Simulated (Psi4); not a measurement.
# C3H5NO (methoxyacetonitrile): wB97X/def2-SVP

Aim: the energy change on altering one bond length of C3H5NO (methoxyacetonitrile) at wB97X/def2-SVP, from 2 runs. 

Program for the calculation: Psi4 1.11.

1 further run of the same task is left out (set aside as unsound or not needed).

## 1. Starting point

C3H5NO: 10 atoms, total charge 0, spin state singlet. As SMILES, `COCC#N`. The coordinates come from a PBE0-D4/def2-TZVP relaxation. This is one conformer, not always the lowest.

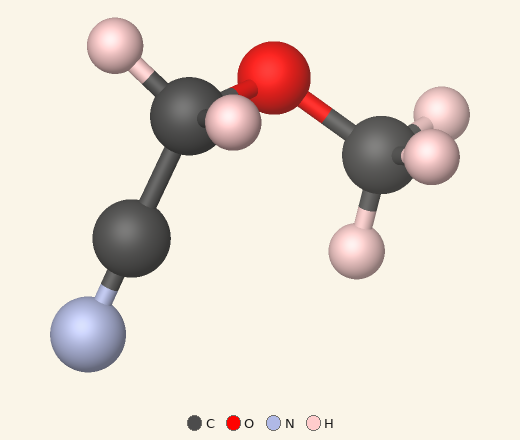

Viewed from a chosen angle; carbon dark grey, oxygen red, nitrogen light blue, hydrogen pink.

## 2. The energy at wB97X/def2-SVP

Contents of input.in:

```
memory 2200 MB

molecule {
  0 1
  C     -1.341100     0.199110     0.152100
  O     -0.473260    -0.302690    -0.840000
  C      0.797320    -0.604320    -0.357810
  C      1.540660     0.584770     0.085690
  N      2.106760     1.520210     0.439110
  H     -2.304540     0.364860    -0.326950
  H     -0.975200     1.147050     0.563190
  H     -1.463610    -0.521860     0.970710
  H      1.353170    -1.076370    -1.170700
  H      0.759830    -1.310760     0.484670
  symmetry c1
}

set basis def2-SVP
set puream true
set e_convergence 1e-09
set d_convergence 1e-08
set scf_type pk
set dft_radial_points 99
set dft_spherical_points 590

e, wfn = energy("wb97x", return_wfn=True)
oeprop(wfn, "DIPOLE", "WIBERG_LOWDIN_INDICES", "MULLIKEN_CHARGES")
print_variables()
```

Run with:

```bash
$ psi4 -i input.in -o input.out -n 1
```

input.out, shortened:

```text
[...]
  Running in c1 symmetry.
[...]
  Nuclear repulsion =  160.882146467237931
[...]
  Multiplicity = 1
[...]
  Nalpha       = 19
  Nbeta        = 19
[...]
    Number of basis functions: 95
[...]
   @RKS iter   1:  -246.86080030086390   -7.65485e-01   5.73170e-03 ADIIS/DIIS
[...]
   @RKS iter  13:  -247.00752823932271   -2.50111e-12   3.01698e-09 DIIS
[...]
    Orbital Energies [Eh]
    ---------------------
    Doubly Occupied:
       1A    -19.233044     2A    -14.413836     3A    -10.373288
       4A    -10.329654     5A    -10.315003     6A     -1.189551
       7A     -1.033855     8A     -0.897394     9A     -0.803869
      10A     -0.661266    11A     -0.631772    12A     -0.629220
      13A     -0.553367    14A     -0.526053    15A     -0.482917
      16A     -0.468996    17A     -0.454101    18A     -0.434790
      19A     -0.396281
[...]
  @RKS Final Energy:  -247.00752823932271
   => Energetics <=
    Nuclear Repulsion Energy =            160.8821464672379307
    One-Electron Energy =                -652.5733433963155221
    Two-Electron Energy =                 268.0836542927544883
    DFT Exchange-Correlation Energy =     -23.3999856029996103
    Empirical Dispersion Energy =           0.0000000000000000
    VV10 Nonlocal Energy =                  0.0000000000000000
    Total Energy =                       -247.0075282393227099
[...]
 Multipole Moments:
 ------------------------------------------------------------------------------------
     Multipole            Electronic (a.u.)      Nuclear  (a.u.)        Total (a.u.)
 ------------------------------------------------------------------------------------
 L = 1.  Multiply by 2.5417464519 to convert [e a0] to [Debye]
 Dipole X            :          3.8638159           -4.5366545           -0.6728385
 Dipole Y            :          1.4684860           -2.4505091           -0.9820231
 Dipole Z            :         -0.9011372            1.0244646            0.1233275
 Magnitude           :                                                    1.1967835
[...]
  Mulliken Charges: (a.u.)
   Center  Symbol    Alpha    Beta     Spin     Total
       1     C     2.92974  2.92974  0.00000  0.14053
       2     O     4.19259  4.19259  0.00000 -0.38518
       3     C     2.85261  2.85261  0.00000  0.29478
       4     C     3.16334  3.16334  0.00000 -0.32667
       5     N     3.47968  3.47968  0.00000  0.04065
       6     H     0.47273  0.47273  0.00000  0.05455
       7     H     0.48008  0.48008  0.00000  0.03984
       8     H     0.49241  0.49241  0.00000  0.01518
       9     H     0.46370  0.46370  0.00000  0.07260
      10     H     0.47313  0.47313  0.00000  0.05374
[...]
```

Wall time 19 s (1 thread of Intel Xeon 6975P-C (Granite Rapids), shared host); peak memory 1.1 GiB.

## 3. The distorted shape, same level

Contents of input.json:

```json
{
 "schema_name": "qcschema_input",
 "schema_version": 1,
 "molecule": {
  "schema_name": "qcschema_molecule",
  "schema_version": 2,
  "symbols": ["C", "O", "C", "C", "N", "H", "H", "H", "H", "H"],
  "geometry": [-2.69190353, 0.51009755, 0.51789456, -1.05192361, -0.43816702, -1.35690273, 1.34912461, -1.00816511, -0.44569569, 2.75383363, 1.23888933, 0.39239785, 3.82360759, 3.00661474, 1.06026486, -4.51254126, 0.82331966, -0.38737874, -2.00045274, 2.30144453, 1.29474207, -2.92341387, -0.85233829, 2.06484327, 2.5571207, -2.03404451, -2.21230237, 1.27827878, -2.34314323, 1.14636078],
  "molecular_charge": 0,
  "molecular_multiplicity": 1,
  "fix_symmetry": "c1"
 },
 "driver": "energy",
 "model": {
  "method": "wb97x",
  "basis": "def2-SVP"
 },
 "keywords": {
  "puream": true,
  "e_convergence": 1e-09,
  "d_convergence": 1e-08,
  "scf_type": "pk",
  "dft_radial_points": 99,
  "dft_spherical_points": 590,
  "scf_properties": ["LOWDIN_CHARGES", "DIPOLE", "MULLIKEN_CHARGES"]
 }
}
```

Run with:

```bash
$ psi4 --qcschema input.json -n 1 --memory 2200MB
```

stdout, shortened:

```text
[...]
  Running in c1 symmetry.
[...]
  Nuclear repulsion =  160.177093833683699
[...]
  Multiplicity = 1
[...]
  Nalpha       = 19
  Nbeta        = 19
[...]
    Number of basis functions: 95
[...]
   @RKS iter   1:  -246.84284870745529   -8.22142e-01   5.81450e-03 DIIS/ADIIS
[...]
   @RKS iter  13:  -246.99605291186188   -3.69482e-12   3.11802e-09 DIIS
[...]
  @RKS Final Energy:  -246.99605291186188
   => Energetics <=
    Nuclear Repulsion Energy =            160.1770938336836991
    One-Electron Energy =                -651.1967715625814890
    Two-Electron Energy =                 267.3825644033542517
    DFT Exchange-Correlation Energy =     -23.3589395863183107
    Empirical Dispersion Energy =           0.0000000000000000
    VV10 Nonlocal Energy =                  0.0000000000000000
    Total Energy =                       -246.9960529118618808
[...]
 Multipole Moments:
 ------------------------------------------------------------------------------------
     Multipole            Electronic (a.u.)      Nuclear  (a.u.)        Total (a.u.)
 ------------------------------------------------------------------------------------
 L = 1.  Multiply by 2.5417464519 to convert [e a0] to [Debye]
 Dipole X            :          3.7753627           -4.4640231           -0.6886604
 Dipole Y            :          1.5438014           -2.5121909           -0.9683896
 Dipole Z            :         -0.7891271            0.9182463            0.1291192
 Magnitude           :                                                    1.1952837
[...]
  Mulliken Charges: (a.u.)
   Center  Symbol    Alpha    Beta     Spin     Total
       1     C     2.93033  2.93033  0.00000  0.13935
       2     O     4.18841  4.18841  0.00000 -0.37683
       3     C     2.89885  2.89885  0.00000  0.20230
       4     C     3.14632  3.14632  0.00000 -0.29264
       5     N     3.47957  3.47957  0.00000  0.04087
       6     H     0.47220  0.47220  0.00000  0.05560
       7     H     0.47964  0.47964  0.00000  0.04073
       8     H     0.49206  0.49206  0.00000  0.01587
       9     H     0.44265  0.44265  0.00000  0.11470
      10     H     0.46998  0.46998  0.00000  0.06004
[...]
```

The result, in JSON:

```text
{
 "driver": "energy",
 "model": {
  "method": "wb97x",
  "basis": "def2-SVP"
 },
 "success": true,
 "return_result": -246.99605291186188,
 "properties": {
  "calcinfo_nbasis": 95,
  "calcinfo_nmo": 95,
  "calcinfo_nalpha": 19,
  "calcinfo_nbeta": 19,
  "calcinfo_natom": 10,
  "nuclear_repulsion_energy": 160.1770938336837,
  "return_energy": -246.99605291186188,
  "scf_one_electron_energy": -651.1967715625815,
  "scf_two_electron_energy": 267.38256440335425,
  "scf_xc_energy": -23.35893958631831,
  "scf_dipole_moment": [-0.688660387754795, -0.9683895527379018, 0.1291192139868289],
  "scf_total_energy": -246.99605291186188,
  "scf_iterations": 13
 }
}
```

Wall time 19 s (1 thread of Intel Xeon 6975P-C (Granite Rapids), shared host); peak memory 1.1 GiB.

## 4. Summary of results

At wB97X/def2-SVP:

```
                                                         quantity          value
                                        first shape: total energy  -247.00753 Eh
                                       first shape: dipole moment         3.04 D
                                         first shape: HOMO energy      -10.78 eV
                                         first shape: LUMO energy        2.68 eV
                                       first shape: HOMO–LUMO gap       13.47 eV
                                    distorted shape: total energy  -246.99605 Eh
                                   distorted shape: dipole moment         3.04 D
                                     distorted shape: HOMO energy      -10.81 eV
                                     distorted shape: LUMO energy        2.53 eV
                                   distorted shape: HOMO–LUMO gap       13.34 eV
energy change with the C3–H9 bond stretched from 1.092 to 1.256 Å       0.312 eV
```

**Reading.** With the C3–H9 bond stretched from 1.092 to 1.256 Å the energy rises by 0.31 eV (30.1 kJ/mol). The first shape isn't relaxed at this level, so the change isn't measured from a minimum. Mulliken charges (distorted shape) run from -0.38 on O2 to +0.20 on C3.
